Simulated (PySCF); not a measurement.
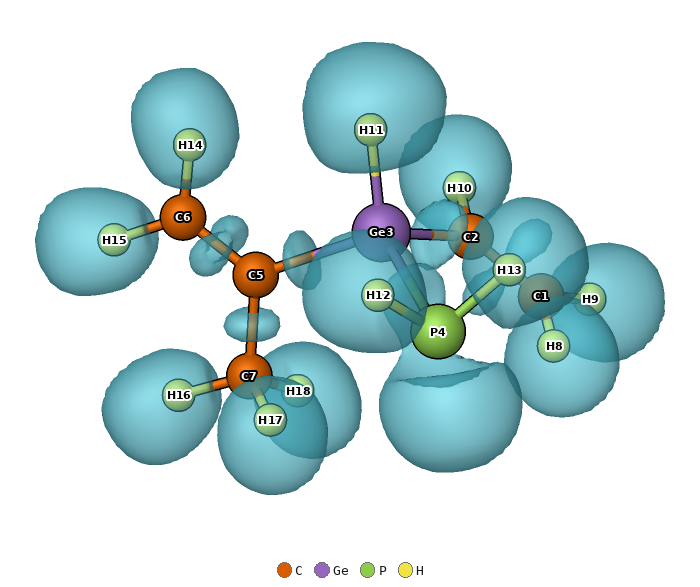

*C₅H₁₁GeP. Isosurface of the ELF at 0.85 (cyan), seen from one side. Only the valence region is drawn (cores and ρ < 0.01 e/Å³ removed).*

Geometry: GFN2-xTB.

Level of theory: PySCF, CAM-B3LYP/def2-SVPD, SCF density, gas phase.

Input file:

```
{"job": {"kind": "uv", "xc": "CAM-B3LYP", "basis": "def2-SVPD", "nstates": 8, "ntriplets": 3}, "charge": 0, "multiplicity": 1}
C     -2.661011    -0.757841    -0.663149
C     -1.795215    -0.872924     0.329016
Ge    -0.396304     0.459210     0.689439
P     -0.802511     2.282574    -0.686637
C      1.392432    -0.290681     0.302531
C      2.283355    -0.490881     1.259514
C      1.660027    -0.592639    -1.135717
H     -2.642706     0.101258    -1.319877
H     -3.423378    -1.495354    -0.868325
H     -1.832705    -1.741808     0.972984
H     -0.425381     0.762771     2.189862
H      0.064175     3.098828     0.024571
H     -1.895939     2.689408     0.064562
H      2.063997    -0.257081     2.289501
H      3.263792    -0.899653     1.059962
H      2.660486    -0.994684    -1.285217
H      1.549894     0.317467    -1.728419
H      0.928234    -1.311654    -1.506257
```

Command:

```sh
OMP_NUM_THREADS=1 python probes_run.py task.json out
```

Question: Describe the localisation domains.

Answer: The ELF exceeds this value in three regions between bonded C–C atoms (shared pairs), eleven regions around hydrogen nuclei, two lobes of the valence shell of C pointing towards Ge (polar bonds) and one region on P in which the atom's valence shell and bonds are merged. Along the contacts the grid gives the following. C–C (1.32 Å): the ELF peaks at about 0.90 between the atoms (a short, multiple covalent bond). C–Ge (1.97 Å): the ELF peaks at about 0.95 in the valence shell of C, 0.7 Å from its nucleus, and is about 0.70 at the midpoint.

Run time: the TDDFT CAM-B3LYP/def2-SVPD run behind this (18 atoms in its input) needed 1.8 min (wall time) on one thread of Arm Neoverse V1, with a peak memory of 1.2 GiB. The host was shared with other jobs.
